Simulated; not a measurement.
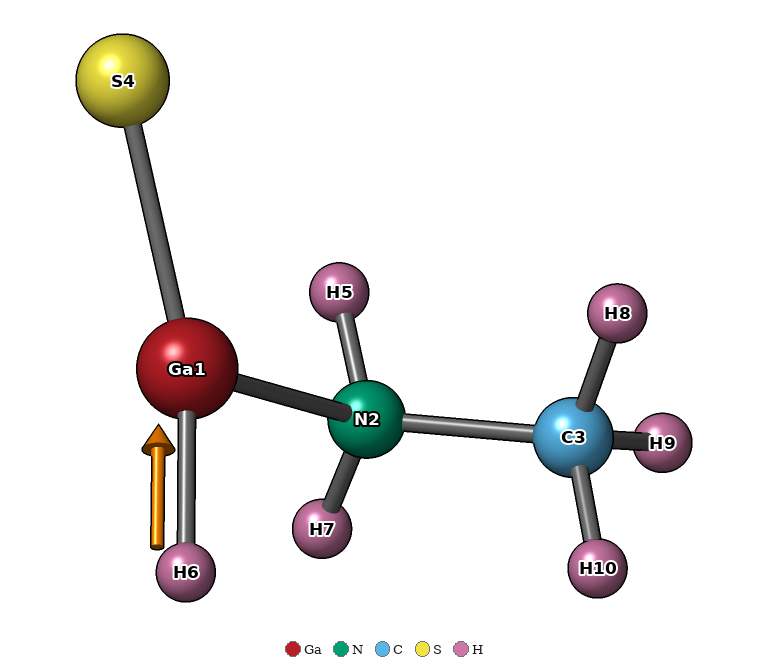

The arrows show one normal mode. Harmonic vibrations computed with RKS PBE0-D4/def2-TZVP at a stationary point of the same level.

Describe the motion.

Answer. Mostly Ga–H stretching.

Estimate its harmonic wavenumber.

Answer. 2002 cm⁻¹; it is mode 19 of 24 counted from the lowest.

Timing: the PBE0-D4/def2-TZVP vibrational analysis behind this (10 atoms in its input) took 2.5 min on 4 threads of Arm Neoverse V1. The host was shared with other jobs. The program was a development build.
